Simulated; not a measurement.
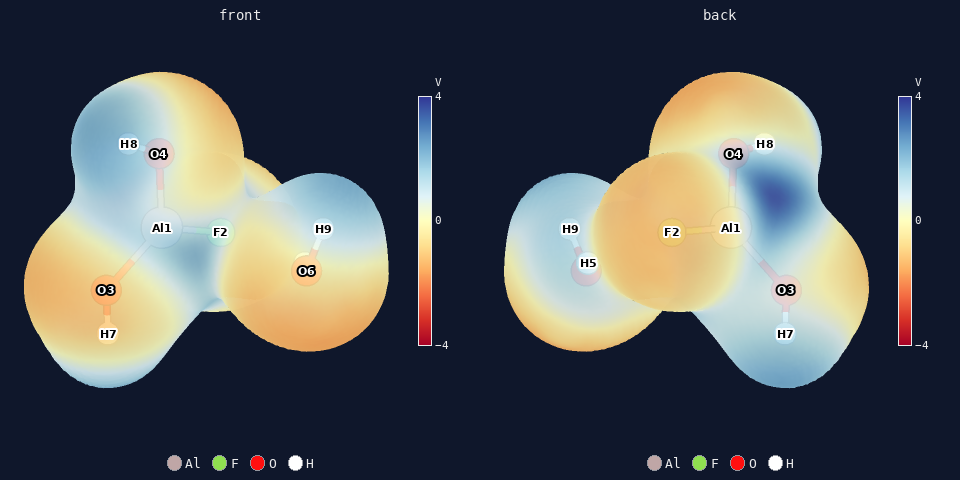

The picture shows: AlFH$_{2}$O$_{2}$···H$_{2}$O. The electrostatic potential painted on the density surface at 0.002 e/bohr³, seen from the front and from behind; the colour scale runs from red (negative) to blue (positive).

Not at a stationary point (largest force 1.7 eV/Å).

All numbers below come from RKS B3LYP/def2-SVP.

```yaml
atoms:
  - { symbol: Al, position_ang: [-0.7982, 0.3994, 0.1884] }
  - { symbol: F, position_ang: [0.1513, 1.5162, -0.7341] }
  - { symbol: O, position_ang: [-2.0591, -0.4670, -0.5293] }
  - { symbol: O, position_ang: [-0.4780, 0.3744, 1.8479] }
  - { symbol: H, position_ang: [1.8560, 0.1992, -1.0583] }
  - { symbol: O, position_ang: [1.9952, -0.7158, -0.7644] }
  - { symbol: H, position_ang: [-2.2409, -0.5087, -1.4722] }
  - { symbol: H, position_ang: [-0.9412, -0.1860, 2.4764] }
  - { symbol: H, position_ang: [2.5147, -0.6118, 0.0456] }
```

Q: Which sites attract a positive test charge, and which a negative one?

A: A positive charge is drawn to the negative regions and a negative charge to the positive ones. The most negative region (about −1.6 V) lies over O6, the most positive (about +3.3 V) over Al1. O6 is a likely acceptor of a hydrogen bond.

Cost: the B3LYP/def2-SVP relaxation behind this (9 atoms in its input) took 29 s of wall time on 2 threads of Arm Neoverse V1, with a peak memory of 0.19 GiB. The command was `dft run input.yaml --threads 2 --pin off --max-ram 3072MiB --backend cpu --events-out ev --progress --plain --runs-dir out`. The host was shared, so the time is rough. The program was a development build.
